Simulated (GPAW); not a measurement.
**Run report: SiH₂S₂, excited-state calculation**

The run: excited-state calculation of SiH₂S₂, SMILES S[Si]S. Method and program: TDDFT (SVWN5)/dzp, scalar-relativistic datasets (GPAW 26.7.0).

The geometry was optimised with SVWN5/lcao.

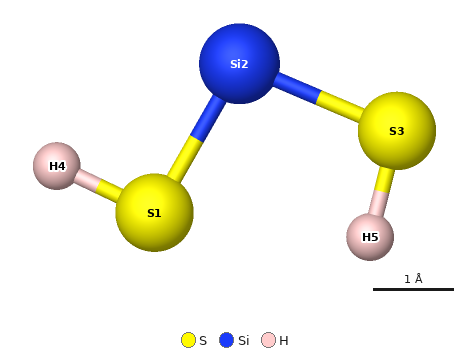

The structure (ball-and-stick view, seen on its broad side; atoms are numbered from 1 in the order of the input). Bond lengths as drawn: H–S 1.37 to 1.38 Å and S–Si 2.16 Å.

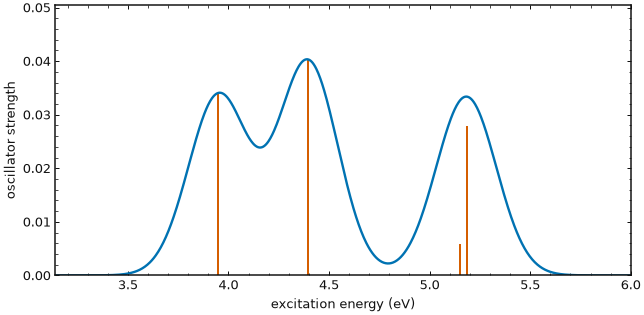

Computed excitations as sticks (degenerate states added up, dark ones marked on the axis), with a Gaussian envelope of 0.35 eV full width at half maximum, scaled to the tallest. Of the 4 states the lowest lies at 3.95 eV (f = 0.034); the strongest line is at 4.39 eV, or 282 nm (f = 0.040).

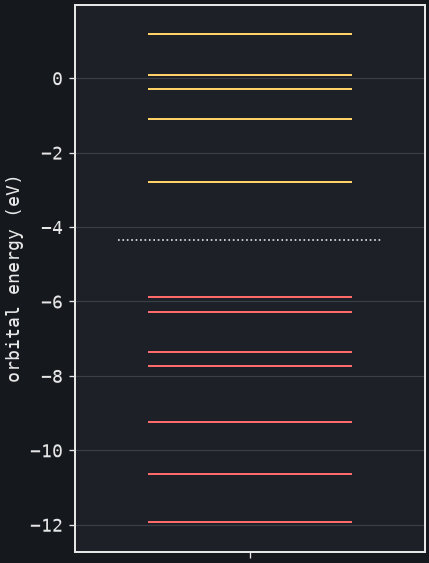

Orbital energies near the frontier; the dotted line parts filled from empty levels, and levels within 0.02 eV of each other stand side by side. Highest filled −5.89 eV, lowest empty −2.79 eV, 3.10 eV apart.

The input that produced these results follows, with the program's output.

Input file (lr.py)
```python
from ase.io import read
from ase.units import Hartree
from gpaw import GPAW, setup_paths
from gpaw.atom.configurations import parameters
from gpaw.atom.generator import Generator
from gpaw.lrtddft import LrTDDFT

system = read('relaxed.xyz')

for symbol in ['H', 'S', 'Si']:
    Generator(symbol, xcname='LDA_X+LDA_C_VWN', scalarrel=True, nofiles=True, txt=None).run(**parameters[symbol])
setup_paths.insert(0, '.')

gpaw_calc = GPAW(mode='lcao',
                 basis='dzp',
                 legacy_gpaw=True,
                 symmetry='off',
                 xc='LDA_X+LDA_C_VWN',
                 maxiter=100,
                 h=0.18,
                 nbands='nao',
                 txt='gs.txt')
system.calc = gpaw_calc
system.get_potential_energy()

lr = LrTDDFT(gpaw_calc, restrict={'jend': 14, 'istart': 3}, txt='lr.txt')
lr.diagonalize()
energies = [x.get_energy() * Hartree for x in lr][:4]
strengths = [x.get_oscillator_strength()[0] for x in lr][:4]
for n, (e, f) in enumerate(zip(energies, strengths), 1):
    print(f'{n:3d} {e:8.3f} eV  f = {f:.4f}')
```

File relaxed.xyz
```
5
Lattice="13.68 0.0 0.0 0.0 11.52 0.0 0.0 0.0 10.799999999999999" Properties=species:S:1:pos:R:3:magmoms:R:1:forces:R:3 free_energy=-20.258808140882756 energy=-20.258808140882756 dipole="-0.12711882509005978 -0.16116330520272984 -0.09114768769714203" magmom=0.0 pbc="F F F"
S        6.25987661       4.72719895       4.99551233       0.00000000      -0.01356289      -0.00597522       0.00671178
Si       6.29285741       6.76340941       5.70606594       0.00000000      -0.00188775      -0.00037471      -0.00324809
S        8.40688553       6.83849185       6.16008698       0.00000000      -0.01255732      -0.00939880       0.00686158
H        4.92126380       4.74574287       4.68764372       0.00000000      -0.01471691      -0.00638356       0.00929069
H        8.75287759       5.56860443       5.75743485       0.00000000       0.00423773       0.00548403       0.01162145
```

Run as:
```bash
OMP_NUM_THREADS=1 python lr.py
```

Output
```
1    3.950 eV  f = 0.0339
  2    4.395 eV  f = 0.0403
  3    5.153 eV  f = 0.0059
  4    5.188 eV  f = 0.0279
```

Summary

```json
{"quantity": "outcome", "value": "converged"}
{"quantity": "energy relative to the program's reference atoms", "value": "−20.2588 eV"}
{"quantity": "basis functions", "value": "49"}
{"quantity": "HOMO", "value": "−5.89 eV"}
{"quantity": "LUMO", "value": "−2.79 eV"}
{"quantity": "dipole moment", "value": "1.08 D"}
{"quantity": "lowest excitation", "value": "3.95 eV"}
{"quantity": "hardware", "value": "1 thread of Arm Neoverse V1, 24 GiB of memory available, shared host"}
{"quantity": "wall time", "value": "89 s"}
{"quantity": "peak memory", "value": "0.68 GiB"}
```

Further notes kept with the run: datasets made with stock radii, not tested.
